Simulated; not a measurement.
# States layer by layer in Br/Mo(100)

The density of states of Br/Mo(100), projected onto the atoms of each layer (PBE, 6 × 6 k-points in the plane). Symbols along the top name the layers, the dashed line is the Fermi level. The brightest or darkest 1 % of values share one colour.

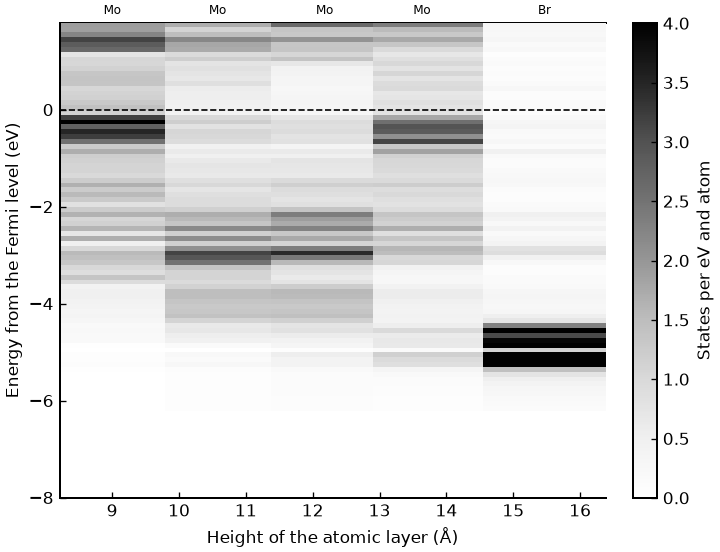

The filled Br states in this window gather around −4.9 eV: 76 % of them lie within 0.75 eV of it. Within 1 eV of the Fermi level the Mo layer at 9.0 Å has the most states, 1.84 per eV and atom, and the Br layer at 15.5 Å the fewest, 0.20. There is one Br atom to 19.8 Å² of surface. Br sits on the upper face alone, in hollows; whether it would rather sit elsewhere isn't told here. The lower face is bare. Only some of the empty bands were computed, so the map stops below the last of them and may lack states near its top.

The run (relaxation of atoms and DOS, PBE, Mo8Br, 18 atoms, k-mesh 6×6×1, cutoff 420 eV) took 71 s on 8 threads of Arm Neoverse V2, shared host.
